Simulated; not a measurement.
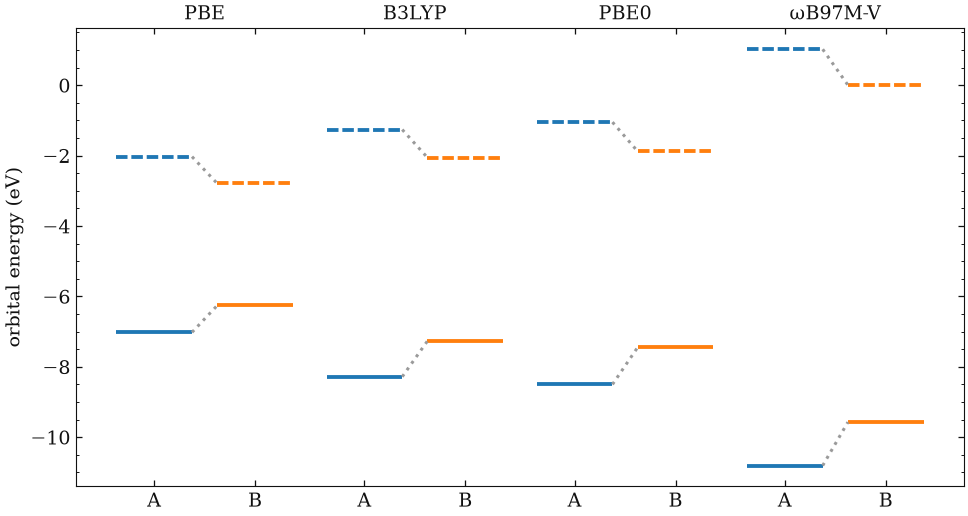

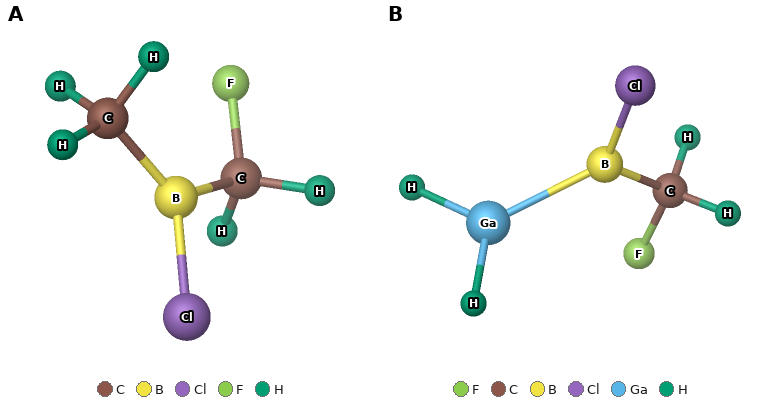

One change: A, C₂H₅BClF (SMILES CB(Cl)CF), becomes B, CH₄BClFGa (SMILES FC[B](Cl)[GaH2]). CH₃ on B is replaced by GaH₂. HOMO (solid) and LUMO (dashed) computed in def2-TZVPP at PBE0-D4/def2-TZVP geometries, both minima by their frequencies, gas phase. Empty levels above zero depend strongly on the basis.

Question: What does the change do to HOMO and LUMO?

Answer: PBE: the HOMO rises by 0.76 eV, the LUMO falls by 0.76 eV, and the separation goes from 4.99 to 3.47 eV. B3LYP: the HOMO rises by 1.02 eV, the LUMO falls by 0.80 eV, and the separation goes from 7.02 to 5.21 eV. PBE0: the HOMO rises by 1.05 eV, the LUMO falls by 0.83 eV, and the separation goes from 7.45 to 5.57 eV. ωB97M-V: the HOMO rises by 1.24 eV, the LUMO falls by 1.02 eV, and the separation goes from 11.83 to 9.58 eV.

Question: Do the functionals agree on the effect?

Answer: They agree on the direction for both levels; the HOMO shift lies between 0.76 and 1.24 eV and the LUMO shift between −1.02 and −0.76 eV, while the separations themselves differ by up to 6.8 eV between functionals.

Note: one conformer of each flexible molecule.
